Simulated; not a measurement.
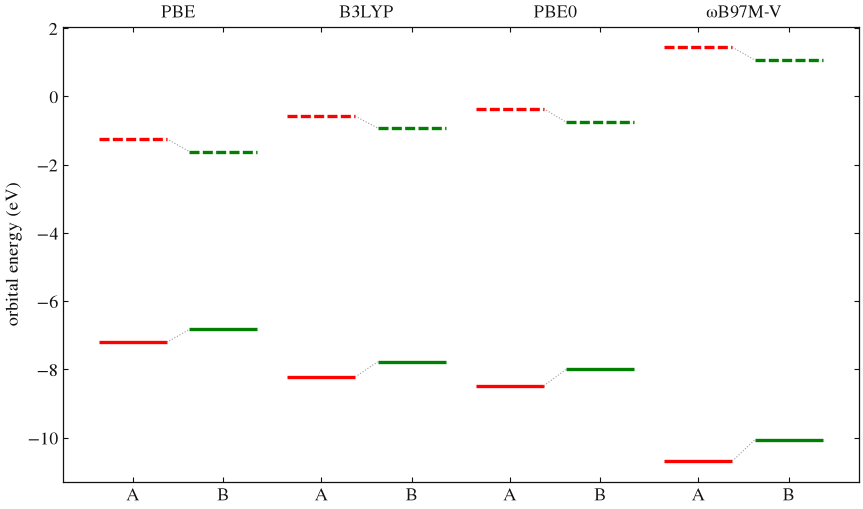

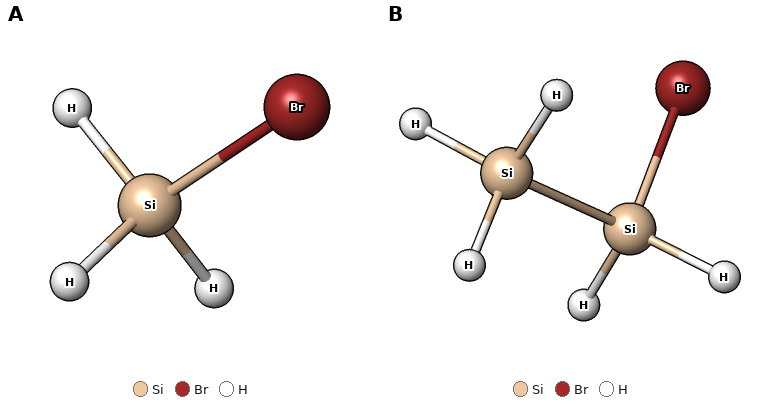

One change: A, SiH₃Br (SMILES [SiH3]Br), becomes B, Si₂H₅Br (SMILES [SiH3][SiH2]Br). H on Si is replaced by SiH₃. HOMO (solid) and LUMO (dashed) computed in def2-TZVPP at PBE0-D4/def2-TZVP geometries, both minima by their frequencies, gas phase. Empty levels above zero depend strongly on the basis.

### What does the change do to HOMO and LUMO?

PBE: the HOMO rises by 0.38 eV, the LUMO falls by 0.37 eV, and the separation goes from 5.96 to 5.21 eV. B3LYP: the HOMO rises by 0.45 eV, the LUMO falls by 0.35 eV, and the separation goes from 7.64 to 6.84 eV. PBE0: the HOMO rises by 0.49 eV, the LUMO falls by 0.40 eV, and the separation goes from 8.12 to 7.24 eV. ωB97M-V: the HOMO rises by 0.63 eV, the LUMO falls by 0.38 eV, and the separation goes from 12.13 to 11.13 eV.

### Do the functionals agree on the effect?

They agree on the direction for both levels; the HOMO shift lies between 0.38 and 0.63 eV and the LUMO shift between −0.40 and −0.35 eV, while the separations themselves differ by up to 6.2 eV between functionals.
